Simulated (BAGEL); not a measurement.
# HF/6-31G(d) (density fitting with qzvpp-jkfit, spherical functions) run of MgBrCl (SMILES [Cl][Mg][Br])

Aim: the vertical singlet–triplet gap of MgBrCl at HF/6-31G* (density fitting with qzvpp-jkfit, spherical functions), from 2 runs. 

Program for the calculation: BAGEL 1.2.2.

5 further runs of the same task are left out: 5 that didn't finish. Runs told in other sessions of the task aren't counted.

## 1. The system as given

The species is MgBrCl (3 atoms), meant as a singlet with charge 0. As SMILES, `[Cl][Mg][Br]`. The coordinates come from a PBE0-D4/def2-TZVP relaxation.

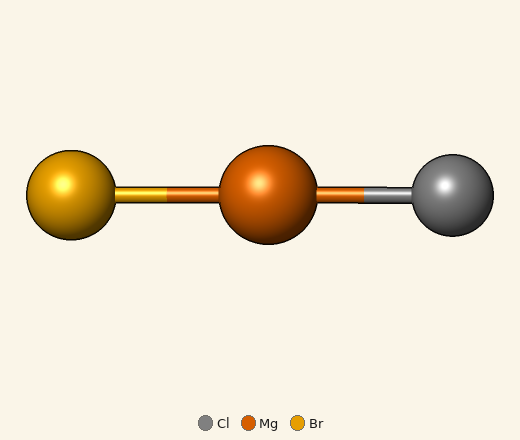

The structure, seen from a chosen angle (chlorine grey, magnesium orange, bromine amber).

## 2. A single-point energy at HF/6-31G(d) (density fitting with qzvpp-jkfit, spherical functions)

File hf.json:

```json
{ "bagel" : [

{
  "title" : "molecule",
  "basis" : "6-31gs.json",
  "df_basis" : "qzvpp-jkfit",
  "angstrom" : true,
  "geometry" : [
    { "atom" : "Cl", "xyz" : [       0.860600,       1.907700,       0.671400 ] },
    { "atom" : "Mg", "xyz" : [       0.013600,       0.022500,       0.010200 ] },
    { "atom" : "Br", "xyz" : [      -0.885000,      -1.995100,      -0.694800 ] }
  ]
},

{
  "title" : "hf"
},

{
  "title" : "print",
  "file" : "orbitals.molden",
  "orbitals" : true
}

]}
```

The basis set 6-31G* is read from a file made from the Basis Set Exchange's data (not shown).

On the command line:

```bash
$ BAGEL_NUM_THREADS=1 BAGEL hf.json > hf.out
```

The program printed:

```text
* using 1 threads per process

  ===============================================================
  ===============================================================

  *** Geometry ***

  { "atom" : "Cl", "xyz" : [      1.626298,      3.605031,      1.268762 ] },
  { "atom" : "Mg", "xyz" : [      0.025700,      0.042519,      0.019275 ] },
  { "atom" : "Br", "xyz" : [     -1.672408,     -3.770193,     -1.312982 ] },

  Number of auxiliary basis functions:      506

  Since a DF basis is specified, we compute 2- and 3-index integrals:
    o Being stored without compression. Storage requirement is 0.019 GB

  Number of basis functions:       68
  Number of electrons      :       64

    * METHOD: MOLECULE                             0.22

  *** RHF ***

  === Nuclear Repulsion ===
   215.7628514398

      * DIIS with orbital gradients will be used.

  === RHF iteration (6-31gs.json) ===
      0      -3231.28440510          0.00941397           0.06
      1      -3231.34024094          0.00419027           0.06
      2      -3231.34830215          0.00069307           0.06
      3      -3231.34872581          0.00024341           0.06
      4      -3231.34877630          0.00004922           0.06
      5      -3231.34877969          0.00001232           0.07
      6      -3231.34877988          0.00000277           0.07
      7      -3231.34877988          0.00000060           0.06
      8      -3231.34877988          0.00000015           0.06
      9      -3231.34877988          0.00000005           0.07
     10      -3231.34877988          0.00000001           0.06
     11      -3231.34877988          0.00000000           0.06
    * SCF iteration converged.

    * Permanent dipole moment:
           (    0.027817,     0.044615,     0.018247) a.u.

    * METHOD: HF                                   0.94

    * METHOD: PRINT                                0.01

  ===============================================================
```

Wall time 1.3 s (1 thread of Arm Neoverse V2, shared host); peak memory 0.11 GiB.

## 3. The triplet

File hf.json:

```json
{ "bagel": [

{
  "title": "molecule",
  "basis": "6-31gs.json",
  "df_basis": "qzvpp-jkfit",
  "angstrom": "true",
  "geometry": [
    { "atom": "Cl", "xyz": [    0.860600,    1.907700,    0.671400 ] },
    { "atom": "Mg", "xyz": [    0.013600,    0.022500,    0.010200 ] },
    { "atom": "Br", "xyz": [   -0.885000,   -1.995100,   -0.694800 ] }
  ]
},
{ "title": "uhf", "nopen": 2 },
{ "title": "print", "file": "orbitals.molden", "orbitals": "true" }

]}
```

The basis set 6-31G* is read from a file made from the Basis Set Exchange's data (not shown).

On the command line:

```bash
$ BAGEL_NUM_THREADS=1 BAGEL hf.json > hf.out
```

The program printed:

```text
* using 1 threads per process

  ===============================================================
  ===============================================================

  *** Geometry ***

  { "atom" : "Cl", "xyz" : [      1.626298,      3.605031,      1.268762 ] },
  { "atom" : "Mg", "xyz" : [      0.025700,      0.042519,      0.019275 ] },
  { "atom" : "Br", "xyz" : [     -1.672408,     -3.770193,     -1.312982 ] },

  Number of auxiliary basis functions:      506

  Since a DF basis is specified, we compute 2- and 3-index integrals:
    o Being stored without compression. Storage requirement is 0.019 GB

  Number of basis functions:       68
  Number of electrons      :       64

    * METHOD: MOLECULE                             0.21

  *** Open-shell HF ***

  === Nuclear Repulsion ===
   215.7628514398

      * DIIS with orbital gradients will be used.

  === UHF iteration (6-31gs.json) ===
      0      -3231.08321490          0.01521946           0.13
      1      -3231.14435075          0.00536173           0.13
      2      -3231.15205884          0.00205739           0.12
      3      -3231.15324030          0.00043911           0.13
      4      -3231.15347892          0.00009043           0.12
      5      -3231.15349336          0.00003578           0.12
      6      -3231.15349818          0.00001203           0.13
      7      -3231.15349877          0.00000614           0.12
      8      -3231.15349889          0.00000434           0.13
      9      -3231.15349893          0.00000373           0.13
     10      -3231.15349899          0.00000287           0.12
     11      -3231.15349903          0.00000194           0.12
     12      -3231.15349905          0.00000141           0.12
     13      -3231.15349905          0.00000101           0.12
     14      -3231.15349906          0.00000064           0.12
     15      -3231.15349906          0.00000029           0.13
     16      -3231.15349906          0.00000013           0.13
     17      -3231.15349906          0.00000010           0.13
     18      -3231.15349906          0.00000008           0.13
     19      -3231.15349906          0.00000006           0.13
     20      -3231.15349906          0.00000005           0.13
     21      -3231.15349906          0.00000005           0.13
     22      -3231.15349906          0.00000004           0.13
     23      -3231.15349906          0.00000003           0.13
     24      -3231.15349906          0.00000002           0.13
     25      -3231.15349906          0.00000001           0.13
     26      -3231.15349906          0.00000001           0.13
    * SCF iteration converged.

    * S^2 (UHF) is 2.0085

    * Permanent dipole moment:
           (    1.091791,     2.490687,     0.864453) a.u.

    * METHOD: UHF                                  3.57

    * METHOD: PRINT                                0.01

  ===============================================================
```

It took 4.2 s on 1 thread of Arm Neoverse V2, shared host; peak memory 0.11 GiB.

## 4. Results

At HF/6-31G* (density fitting with qzvpp-jkfit, spherical functions):

| quantity | value |
| --- | --- |
| singlet: total energy | -3231.34878 Eh |
| singlet: dipole moment | 0.14 D |
| singlet: HOMO energy | -11.39 eV |
| singlet: LUMO energy | 0.60 eV |
| singlet: HOMO–LUMO gap | 11.99 eV |
| triplet: total energy | -3231.15350 Eh |
| triplet: dipole moment | 7.25 D |
| triplet: ⟨S²⟩ | 2.009 |
| vertical energy of the triplet above the singlet | 5.314 eV |

What this shows: At this shape the triplet lies 5.31 eV (123 kcal/mol) above the singlet.
